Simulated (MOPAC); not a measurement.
**PM6-DH+ run of SiH3F (SiFH3)**

What is the electrostatic solvation energy at fixed shape (COSMO, acetone) of SiH3F (SiFH3) at PM6-DH+? Input form: an ASE script.

Program for the calculation: MOPAC 23.2.5.

6 further runs of the same task are left out: 1 that didn't finish, 5 set aside as unsound or not needed.

## Step 1: The system as given

The species is SiH3F (5 atoms), meant as a singlet with charge 0. SMILES: `[H][Si]([H])([H])F`. Geometry: relaxed at GFN2-xTB.

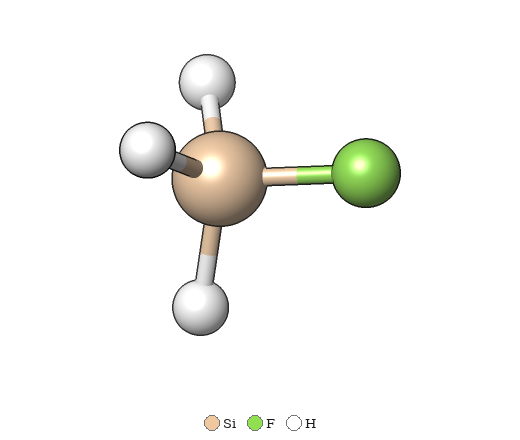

Viewed from a chosen angle; silicon light orange, fluorine green, hydrogen white.

## Step 2: Energy and gradient at PM6-DH+

File mol.xyz:

```xyz
5

Si    -0.000700     0.001210    -0.093590
F      0.010860    -0.019140     1.511980
H      1.400270     0.011030    -0.482220
H     -0.709280     1.218920    -0.453380
H     -0.701150    -1.212020    -0.482790
```

File calc.py:

```python
from ase.calculators.mopac import MOPAC
from ase.io import read

mol = read("mol.xyz")
calc = MOPAC(label="job", method="PM6-DH+", task="1SCF GRADIENTS PL AUX(PRECISION=6) THREADS=1")
mol.calc = calc
e = mol.get_potential_energy()
print(f"heat of formation: {e:.6f} eV")
```

Started as:

```bash
$ export ASE_MOPAC_COMMAND="mopac PREFIX.mop > /dev/null 2>&1"
$ python calc.py
```

Standard output:

```text
heat of formation: -3.772703 eV
```

The calculator wrote job.mop:

```
PM6-DH+ 1SCF GRADIENTS PL AUX(PRECISION=6) THREADS=1 DISP RELSCF=0.0001 
Title: ASE calculation

 Si -0.0007 1 0.00121 1 -0.09359 1
 F  0.01086 1 -0.01914 1 1.51198 1
 H  1.40027 1 0.01103 1 -0.48222 1
 H  -0.70928 1 1.21892 1 -0.45338 1
 H  -0.70115 1 -1.21202 1 -0.48279 1
```

Wall time 0.56 s (1 thread of Arm Neoverse V2, shared host).

## Step 3: Energy and forces at PM6-DH+ (COSMO acetone)

File run.py:

```python
from ase.calculators.mopac import MOPAC
from ase import Atoms

molecule = Atoms(
    ['Si', 'F', 'H', 'H', 'H'],
    positions=[
        [-0.000700, 0.001210, -0.093590],
        [0.010860, -0.019140, 1.511980],
        [1.400270, 0.011030, -0.482220],
        [-0.709280, 1.218920, -0.453380],
        [-0.701150, -1.212020, -0.482790],
    ],
)
pm = MOPAC(label="job", method="PM6-DH+", task="1SCF GRADIENTS EPS=20.5 PL AUX(PRECISION=6) THREADS=1", charge=0)
molecule.calc = pm
energy = molecule.get_potential_energy()
print("energy / eV: %.6f" % energy)
homo, lumo = pm.get_homo_lumo_levels()
print(f"HOMO {homo:.3f} eV, LUMO {lumo:.3f} eV, gap {lumo - homo:.3f} eV")
```

Started as:

```bash
$ export ASE_MOPAC_COMMAND="mopac PREFIX.mop > /dev/null 2>&1"
$ python run.py
```

Standard output:

```text
energy / eV: -3.870796
HOMO -11.526 eV, LUMO -0.042 eV, gap 11.484 eV
```

The calculator wrote job.mop:

```
PM6-DH+ 1SCF GRADIENTS EPS=20.5 PL AUX(PRECISION=6) THREADS=1 DISP RELSCF=0.0001 
Title: ASE calculation

 Si -0.0007 1 0.00121 1 -0.09359 1
 F  0.01086 1 -0.01914 1 1.51198 1
 H  1.40027 1 0.01103 1 -0.48222 1
 H  -0.70928 1 1.21892 1 -0.45338 1
 H  -0.70115 1 -1.21202 1 -0.48279 1
```

Run time: 0.18 s. Hardware: 1 thread of Arm Neoverse V2, shared host.

## Step 4: Outcome

Level: PM6-DH+.

```
                                            quantity           value
                             gas phase: total energy    -21.54967 Eh
                            gas phase: dipole moment          1.72 D
                              gas phase: HOMO energy       -11.62 eV
                              gas phase: LUMO energy        -0.11 eV
                            gas phase: HOMO–LUMO gap        11.51 eV
                        gas phase: dispersion energy    -0.05 kJ/mol
gas phase: heat of formation at this unrelaxed shape  -87.0 kcal/mol
                 gas phase: largest force on an atom      0.621 eV/Å
                        COSMO, acetone: total energy    -21.55327 Eh
                       COSMO, acetone: dipole moment          2.02 D
                         COSMO, acetone: HOMO energy       -11.53 eV
                         COSMO, acetone: LUMO energy        -0.04 eV
                       COSMO, acetone: HOMO–LUMO gap        11.48 eV
                   COSMO, acetone: dispersion energy    -0.05 kJ/mol
                   COSMO, acetone: heat of formation  -89.3 kcal/mol
            COSMO, acetone: largest force on an atom      0.369 eV/Å
    energy change from gas to solvent at fixed shape       -0.098 eV
```

**Reading.** The solvent model (COSMO, acetone) lowers the energy by 0.10 eV (−9.5 kJ/mol) at the same shape. It holds the electrostatic part alone, without cavity or dispersion terms. The largest force (COSMO, acetone) is 0.37 eV/Å: the shape isn't a stationary point for this species at this level. The largest force (gas phase) is 0.62 eV/Å: the shape isn't a stationary point for this species at this level.
